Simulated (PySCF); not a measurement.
**Run report: C6H11FSi, NMR shielding calculation**

- system: C6H11FSi
- method: GIAO PBE0/pcSseg-1 NMR shielding, non-relativistic, gas phase (PySCF 2.14.0)

The geometry comes from this level: GFN2-xTB, NEB image 0 of 0 to 8. It belongs to a series of runs on one base structure; here: NEB image 0 of 0 to 8. Figures and captions count atoms from 1; the log counts them from 0 in places.

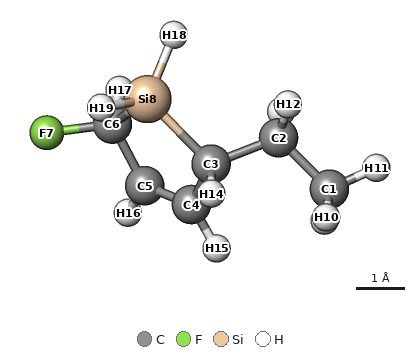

Fig. 1: The structure as given in the input (ball-and-stick view, seen at a tilt; atoms are numbered from 1 in the order of the input). Bond lengths as drawn: C–C 1.32 to 1.54 Å, C–F 1.39 Å, C–H 1.08 to 1.10 Å, C–Si 1.92 to 1.93 Å and H–Si 1.46 Å.

Summary:

| quantity | value |
| --- | --- |
| outcome | converged |
| total energy | −624.012038 hartree |
| HOMO | −7.43 eV |
| LUMO | −0.05 eV |
| dipole moment | 2.38 D |
| isotropic shielding, C | 40.7 to 169.2 ppm |
| isotropic shielding, F | 414.8 ppm |
| isotropic shielding, Si | 373.3 ppm |
| isotropic shielding, H | 25.2 to 30.9 ppm |
| hardware | 1 CPU thread, shared host |
| wall time | 1.8 min |
| peak memory | 0.89 GiB |

Input:
```
{"job": {"kind": "nmr", "xc": "PBE0", "basis": "pcSseg-1", "pop": false}, "charge": 0, "multiplicity": 1}
C      2.576600    -0.570900    -0.035500
C      1.445800     0.435800    -0.219300
C      0.239700     0.163100     0.693000
C     -0.443900    -1.130400     0.345000
C     -1.676300    -1.112600    -0.134400
C     -2.355600     0.212200    -0.304300
F     -3.607500     0.195200     0.310600
Si    -1.150400     1.471500     0.514800
H      2.267600    -1.566800    -0.342700
H      2.886800    -0.610400     1.007100
H      3.437100    -0.284100    -0.636400
H      1.825100     1.436600    -0.000300
H      1.117300     0.426600    -1.261100
H      0.619000     0.091300     1.718000
H      0.096500    -2.055000     0.486800
H     -2.228700    -2.004000    -0.392000
H     -2.572500     0.403500    -1.363000
H     -0.806200     2.563500    -0.396900
H     -1.680100     1.944200     1.790700
```

The first line tells a small driver script what to run in PySCF; the rest is the geometry in Å.

Command:
```bash
OMP_NUM_THREADS=1 python <driver script> task.json out
```

The program's output:
```
coarse grid: 16048 points
cycle   1  E = -623.8905123678  dE =  8.565e-01  |g| = 5.589e-01  |ddm| = 3.843e+00
cycle   2  E = -623.8620529643  dE =  2.846e-02  |g| = 7.182e-01  |ddm| = 9.940e-01
cycle   3  E = -623.9558476003  dE = -9.379e-02  |g| = 7.477e-02  |ddm| = 5.681e-01
cycle   4  E = -623.9566226684  dE = -7.751e-04  |g| = 4.087e-02  |ddm| = 8.568e-02
cycle   5  E = -623.9570064908  dE = -3.838e-04  |g| = 9.462e-03  |ddm| = 3.775e-02
cycle   6  E = -623.9570230666  dE = -1.658e-05  |g| = 4.410e-03  |ddm| = 1.080e-02
cycle   7  E = -623.9570277099  dE = -4.643e-06  |g| = 5.036e-04  |ddm| = 4.257e-03
final grid: 149872 points
cycle   8  E = -624.0120150494  dE = -4.709e-05  |g| = 9.541e-03  |ddm| = 3.791e-02
cycle   9  E = -624.0119996675  dE =  1.538e-05  |g| = 1.277e-02  |ddm| = 1.935e-02
cycle  10  E = -624.0120377137  dE = -3.805e-05  |g| = 1.335e-03  |ddm| = 1.105e-02
cycle  11  E = -624.0120380291  dE = -3.153e-07  |g| = 3.300e-04  |ddm| = 1.288e-03
cycle  12  E = -624.0120380493  dE = -2.022e-08  |g| = 1.303e-04  |ddm| = 3.279e-04
cycle  13  E = -624.0120380528  dE = -3.576e-09  |g| = 4.358e-05  |ddm| = 1.270e-04
cycle  14  E = -624.0120380533  dE = -4.336e-10  |g| = 6.864e-06  |ddm| = 4.483e-05
```

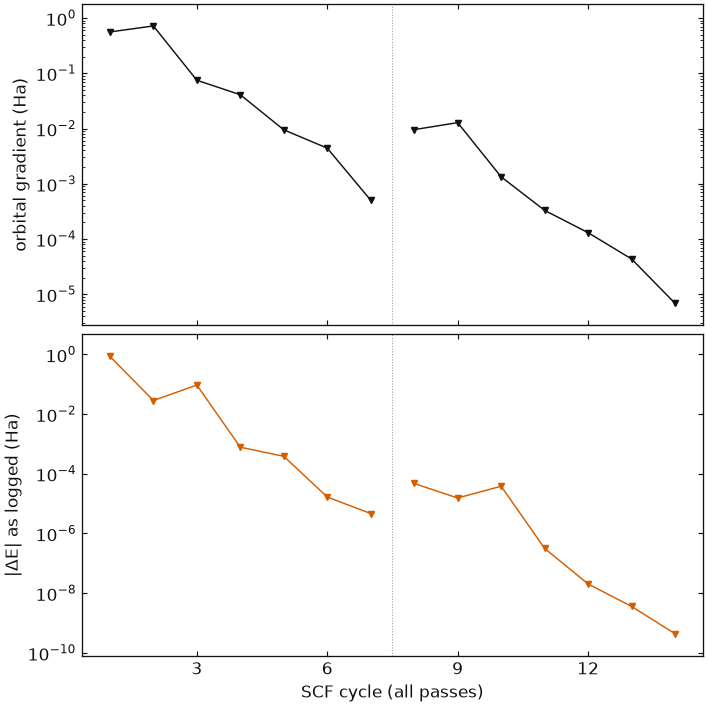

Fig. 2: Convergence of the self-consistent field: orbital gradient and size of the energy change against the SCF cycle. The dotted line marks the change from a coarse to the final integration grid. The first 7 cycles use a coarse grid, the final grid takes over at cycle 8, and the field converges after 14 cycles in all.

```
converged SCF energy = -624.0120380533

GIAO shielding tensors (ppm)
atom      isotropic    diamagn.    paramagn.     s11        s22        s33       span
  0 C      169.185     246.710     -77.525    151.482    169.675    186.397     34.914
  1 C      154.356     247.362     -93.006    143.925    152.056    167.088     23.163
  2 C      151.365     251.939    -100.574    135.792    156.551    161.753     25.961
  3 C       40.688     256.871    -216.183    -72.085     45.650    148.498    220.583
  4 C       44.580     255.044    -210.464    -60.562     61.565    132.736    193.298
  5 C       92.588     251.721    -159.133     48.338     81.107    148.317     99.979
  6 F      414.775     470.722     -55.947    375.563    416.035    452.728     77.164
  7 Si     373.348     880.524    -507.177    329.760    369.742    420.541     90.781
  8 H       30.368      30.414      -0.046     25.555     29.861     35.689     10.134
  9 H       30.870      29.622       1.248     27.014     28.809     36.786      9.772
 10 H       30.457      27.908       2.549     25.672     27.706     37.991     12.319
 11 H       29.874      31.518      -1.644     23.506     30.570     35.545     12.038
 12 H       30.643      32.294      -1.652     25.654     31.535     34.739      9.085
 13 H       29.643      32.891      -3.248     26.212     28.380     34.337      8.125
 14 H       25.215      32.967      -7.752     22.931     24.267     28.445      5.514
 15 H       25.237      31.121      -5.884     23.226     25.230     27.256      4.030
 16 H       25.752      30.133      -4.381     22.436     27.307     27.511      5.075
 17 H       27.607      29.455      -1.848     24.236     26.235     32.351      8.114
 18 H       27.295      28.924      -1.629     24.167     25.158     32.560      8.393
```

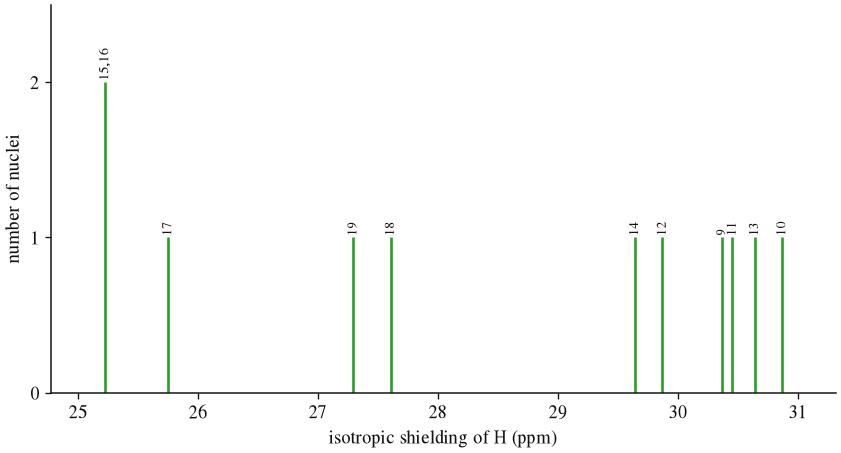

Fig. 3: Isotropic shieldings of the hydrogen nuclei in this fixed geometry, labelled by atom number; shielding grows to the right, so chemical shift grows to the left. The least shielded is H15 (25.2 ppm), the most shielded H10 (30.9 ppm).

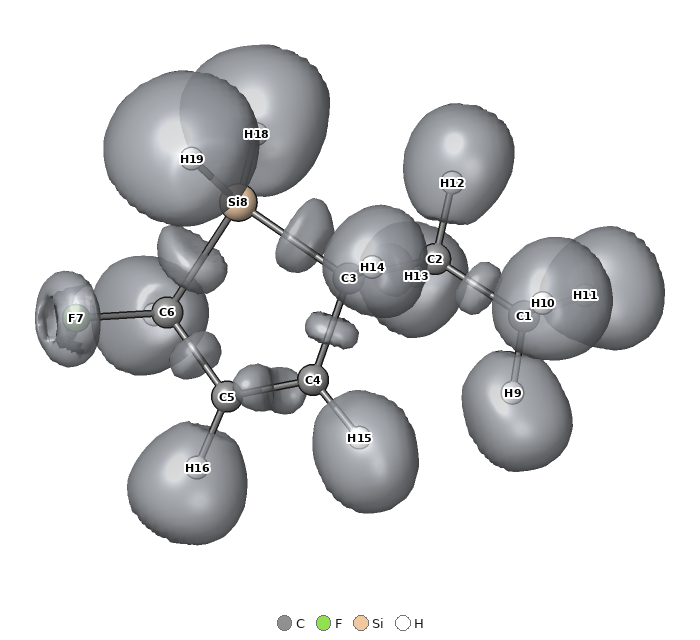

Fig. 4: Isosurface of the electron localisation function at 0.85 (grey), seen face on. Core shells and regions of very low density are left out. Values along the shortest contacts: C–C (1.32 Å): the ELF peaks at about 0.95 between the atoms; a multiple bond by its length, whose ELF region spreads away from the axis. C–F (1.39 Å): the ELF peaks at about 0.85 between the atoms, which marks a polar covalent bond.

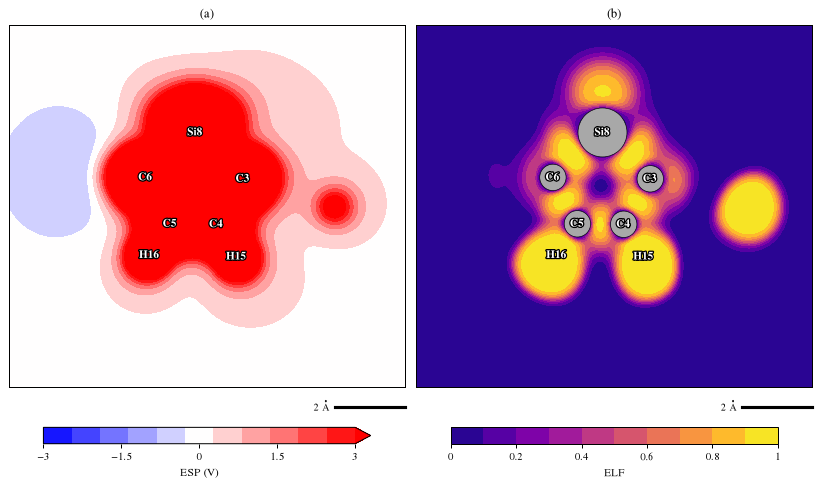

Fig. 5: (a) electrostatic potential; (b) electron localisation function on the plane of atoms C5, C4 and H15. Grey discs, where drawn, cover atomic cores. Atoms in the plane: C, Si and H. C–C (1.32 Å): the ELF peaks at about 0.95 between the atoms; a multiple bond by its length, whose ELF region spreads away from the axis. C–H (1.08 Å): the ELF climbs to about 1 towards the hydrogen, as it does in any bond to H; a covalent bond by its length. C–C (1.50 Å): the ELF peaks at about 0.95 between the atoms, which marks a covalent bond.

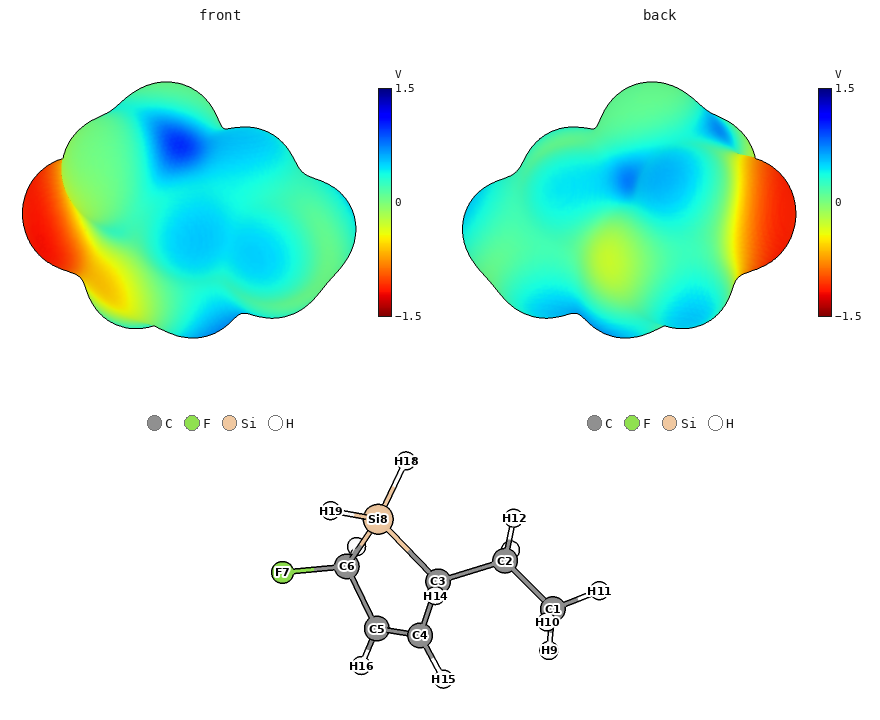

Fig. 6: The electrostatic potential painted on the density surface at 0.001 e/bohr³, seen at a tilt and from behind; the colour scale runs from red (negative) to blue (positive). The bare structure is drawn below in the same view.

Hardware: one thread of Intel Xeon at 2.5 GHz. The machine was shared with other jobs.
